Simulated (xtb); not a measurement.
# Geometry relaxation, with input and output: Si$_{2}$H$_{5}$ClO (part 1 of 6)

System: Si$_{2}$H$_{5}$ClO.
Method: GFN0-xTB (xtb 6.7.1).

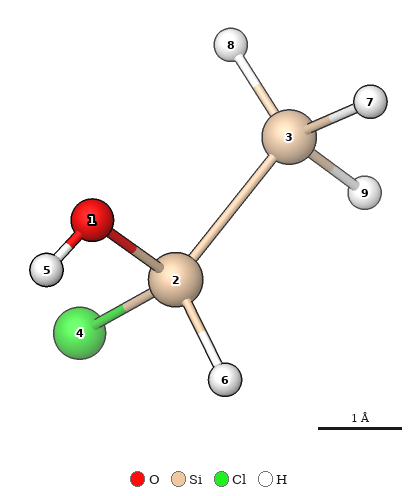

Fig. 1: The starting structure (ball-and-stick view, seen at a tilt; atoms are numbered from 1 in the order of the input). Bond lengths as drawn: Cl–Si 1.99 Å, H–O 0.89 Å, H–Si 1.46 to 1.59 Å, O–Si 1.74 Å and Si–Si 2.32 Å.

### Input file (geo.gen)
```
9 C
 O Si Cl H
   1  1      0.47237500      0.97605000     -1.65111700
   2  2     -0.32220400      0.77885000     -0.11716000
   3  2      0.39609200     -1.28513300      0.66493800
   4  3     -2.28447100      0.77127800     -0.41852100
   5  4      0.26669800      1.76075300     -2.02087500
   6  4      0.01618700      2.03604800      0.64297300
   7  4      1.87731800     -1.26242800      1.01746200
   8  4      0.00210600     -2.42308900     -0.16647800
   9  4     -0.34357800     -1.45273200      2.06653300
```

### File input.inp
```
$chrg 0
$spin 0
$opt
   microcycle=10
   hlow=0.001
   engine=inertial
$fix
   atoms: 1,4
$end
```

Run on 1 thread of Intel Xeon @ 2.50GHz (Skylake/Cascade Lake), 16 GiB of memory available, shared host.

Launch command:
```bash
xtb --cma --wbo -o --input input.inp --gfn0 -- geo.gen > geo.out 2> xtb.err
```

### Log
```
* xtb version 6.7.1
   ID    Z sym.   atoms
    1    8 O      1
    2   14 Si     2, 3
    3   17 Cl     4
    4    1 H      5-9

           -------------------------------------------------
          |                Calculation Setup                |
           -------------------------------------------------

          program call               : xtb --cma --wbo -o --input input.inp --gfn0 -- geo.gen
          coordinate file            : geo.gen
          omp threads                :                     1

########################################################################
[WARNING] Please study the warnings concerning your input carefully
-1- prog_main_parseArguments: The use of '--gfn0' is discouraged, please use '--gfn 0' next time
########################################################################

           -------------------------------------------------
          |                 G F N 0 - x T B                 |
           -------------------------------------------------

      * Hamiltonian:
        H0-scaling (s, p, d)           2.000000    2.486800    2.270000
        zeta-weighting                 1.000000
      * Dispersion:
        s8                             2.850000
        a1                             0.800000
        a2                             4.600000
        s9                             0.000000
      * Repulsion:
        kExp                           1.500000
        rExp                           1.000000
      * Coulomb:
        alpha                          0.000000
        third order                    atomic
        anisotropic                    false
      * Polar bond correction:
        rad-shift                      0.053700
        strength                      -0.012900
        en-exp                         3.484700
        en-scale                       0.509700

          ...................................................
          :                      SETUP                      :
          :.................................................:
          :  # basis functions                  44          :
          :  # atomic orbitals                  41          :
          :  # shells                           21          :
          :  # electrons                        26          :
          :  electronic temp.          300.0000000     K    :
          :  accuracy                    1.0000000          :
          :  -> integral cutoff          0.2500000E+02      :
          :  -> integral neglect         0.1000000E-07      :
          ...................................................
  Checking positiv definite overlap ...  done.

         #    Occupation            Energy/Eh            Energy/eV
      -------------------------------------------------------------
         1        2.0000           -0.9720755             -26.4515
       ...           ...                  ...                  ...
         7        2.0000           -0.4728948             -12.8681
         8        2.0000           -0.4709721             -12.8158
         9        2.0000           -0.4625112             -12.5856
        10        2.0000           -0.4571336             -12.4392
        11        2.0000           -0.4441054             -12.0847
        12        2.0000           -0.4327420             -11.7755
        13        2.0000           -0.3837620             -10.4427 (HOMO)
        14                         -0.2621935              -7.1346 (LUMO)
        15                         -0.2512924              -6.8380
        16                         -0.2339797              -6.3669
        17                         -0.2175785              -5.9206
        18                         -0.2024767              -5.5097
       ...                                ...                  ...
        41                          1.2453469              33.8876
      -------------------------------------------------------------
                  HL-Gap            0.1215684 Eh            3.3080 eV
             Fermi-level            0.0000000 Eh            0.0000 eV

 EHT (total)                   0 d,  0 h,  0 min,  0.004 sec
 EHT setup                      ...        0 min,  0.000 sec (  1.600%)
 Coordination number            ...        0 min,  0.000 sec (  0.830%)
 EEQ model density              ...        0 min,  0.000 sec (  0.919%)
 D4 Dispersion                  ...        0 min,  0.000 sec (  3.079%)
 Integral evaluation            ...        0 min,  0.001 sec ( 31.799%)
 Cholesky factorization         ...        0 min,  0.000 sec (  1.090%)
 Zeroth order Hamiltonian       ...        0 min,  0.000 sec ( 11.526%)
 Gradient calculation           ...        0 min,  0.002 sec ( 46.422%)

         :::::::::::::::::::::::::::::::::::::::::::::::::::::
         ::                     SUMMARY                     ::
         :::::::::::::::::::::::::::::::::::::::::::::::::::::
         :: total energy             -13.993259152049 Eh    ::
         :: gradient norm              0.130648970446 Eh/a0 ::
         :: HOMO-LUMO gap              3.308045118304 eV    ::
         ::.................................................::
         :: H0 energy                -13.963570953166 Eh    ::
         :: repulsion energy           0.095962873812 Eh    ::
         :: electrostat energy        -0.123302951078 Eh    ::
         :: -> Gsolv                   0.000000000000 Eh    ::
         ::    -> Gsasa                0.000000000000 Eh    ::
         ::    -> Gshift               0.000000000000 Eh    ::
         :: dispersion energy         -0.002348121617 Eh    ::
         :: short-range corr.          0.000000000000 Eh    ::
         :: add. restraining           0.000000000000 Eh    ::
         :: total charge              -0.000000000000 e     ::
         :::::::::::::::::::::::::::::::::::::::::::::::::::::

      -----------------------------------------------------------
     |              Fast Inertial Relaxation Engine              |
      -----------------------------------------------------------

          ...................................................
          :                      SETUP                      :
          :.................................................:
          :   energy convergence        0.5000000E-05 Eh    :
          :   grad. convergence         0.1000000E-02 Eh/a0 :
          :   optimization log               true           :
          :   writing optlog all                1     steps :
          :   Hessian reset                    10     steps :
          :   time step scaling                 5     steps :
          :   maximium step len.        1.0000000     a0    :
          :   initial time step         0.2500000     fs    :
          :   maximum time step         1.2500000     fs    :
          :   power reset thr           0.0000000     au    :
          :   alpha parameter           0.1000000           :
          :   BFGS update                   false           :
          :   preconditioning               false           :
          ...................................................

........................................................................
.............................. CYCLE    1 ..............................
........................................................................
     Diagonalization            ...        0 min,  0.000 sec
 * total energy  :   -13.9942859 Eh     change    :  -0.1026702E-02 Eh
   gradient norm :     0.0892488 Eh/a0  converged?    E=F G=F D=F
   time step     :     0.2500000 fs     power     :   0.5275967E-07
   step length   :     0.0111447 a0     speed     :   0.1078307E-02

........................................................................
.............................. CYCLE    2 ..............................
........................................................................
     Diagonalization            ...        0 min,  0.000 sec
 * total energy  :   -13.9956791 Eh     change    :  -0.1393242E-02 Eh
   gradient norm :     0.0812969 Eh/a0  converged?    E=F G=F D=F
   time step     :     0.2500000 fs     power     :   0.7042206E-07
   step length   :     0.0163720 a0     speed     :   0.1584082E-02

........................................................................
.............................. CYCLE    3 ..............................
........................................................................
     Diagonalization            ...        0 min,  0.000 sec
 * total energy  :   -13.9972898 Eh     change    :  -0.1610689E-02 Eh
   gradient norm :     0.0721352 Eh/a0  converged?    E=F G=F D=F
   time step     :     0.2500000 fs     power     :   0.8009595E-07
   step length   :     0.0211218 a0     speed     :   0.2043643E-02

........................................................................
.............................. CYCLE    4 ..............................
........................................................................
     Diagonalization            ...        0 min,  0.000 sec
 * total energy  :   -13.9989710 Eh     change    :  -0.1681175E-02 Eh
   gradient norm :     0.0627274 Eh/a0  converged?    E=F G=F D=F
   time step     :     0.2500000 fs     power     :   0.8227479E-07
   step length   :     0.0253032 a0     speed     :   0.2448221E-02

........................................................................
.............................. CYCLE    5 ..............................
........................................................................
     Diagonalization            ...        0 min,  0.000 sec
 * total energy  :   -14.0006013 Eh     change    :  -0.1630320E-02 Eh
   gradient norm :     0.0539685 Eh/a0  converged?    E=F G=F D=F
   time step     :     0.2500000 fs     power     :   0.7855882E-07
   step length   :     0.0288646 a0     speed     :   0.2792809E-02

........................................................................
.............................. CYCLE    6 ..............................
........................................................................
     Diagonalization            ...        0 min,  0.000 sec
 * total energy  :   -14.0022462 Eh     change    :  -0.1644938E-02 Eh
   gradient norm :     0.0458642 Eh/a0  converged?    E=F G=F D=F
   time step     :     0.2750000 fs     power     :   0.7006060E-07
   step length   :     0.0352960 a0     speed     :   0.3104619E-02

........................................................................
.............................. CYCLE    7 ..............................
........................................................................
     Diagonalization            ...        0 min,  0.000 sec
 * total energy  :   -14.0038059 Eh     change    :  -0.1559658E-02 Eh
   gradient norm :     0.0393708 Eh/a0  converged?    E=F G=F D=F
   time step     :     0.3025000 fs     power     :   0.5831344E-07
   step length   :     0.0420994 a0     speed     :   0.3366403E-02

........................................................................
.............................. CYCLE    8 ..............................
........................................................................
     Diagonalization            ...        0 min,  0.000 sec
 * total energy  :   -14.0052011 Eh     change    :  -0.1395210E-02 Eh
   gradient norm :     0.0349895 Eh/a0  converged?    E=F G=F D=F
   time step     :     0.3327500 fs     power     :   0.4531740E-07
   step length   :     0.0489607 a0     speed     :   0.3559134E-02

........................................................................
.............................. CYCLE    9 ..............................
........................................................................
     Diagonalization            ...        0 min,  0.000 sec
 * total energy  :   -14.0063836 Eh     change    :  -0.1182522E-02 Eh
   gradient norm :     0.0323898 Eh/a0  converged?    E=F G=F D=F
   time step     :     0.3660250 fs     power     :   0.3264372E-07
   step length   :     0.0554821 a0     speed     :   0.3666545E-02

........................................................................
.............................. CYCLE   10 ..............................
........................................................................
     Diagonalization            ...        0 min,  0.000 sec
 * total energy  :   -14.0073234 Eh     change    :  -0.9397994E-03 Eh
   gradient norm :     0.0308468 Eh/a0  converged?    E=F G=F D=F
   time step     :     0.4026275 fs     power     :   0.2076564E-07
   step length   :     0.0612869 a0     speed     :   0.3681962E-02
 * RMSD in coord.:     0.1079853 a0     energy gain  -0.1406426E-01 Eh

........................................................................
.............................. CYCLE   11 ..............................
........................................................................
     Diagonalization            ...        0 min,  0.000 sec
 * total energy  :   -14.0077455 Eh     change    :  -0.4220992E-03 Eh
   gradient norm :     0.0302168 Eh/a0  converged?    E=F G=F D=F
   time step     :     0.2500000 fs     power     :   0.1684262E-07
   step length   :     0.0365053 a0     speed     :   0.3532082E-02
```

Run time: the xtb run behind this (9 atoms in its input) needed 0.31 s of wall time on one thread of Intel Xeon Platinum 8259CL (Skylake/Cascade Lake). The machine was shared with other jobs.
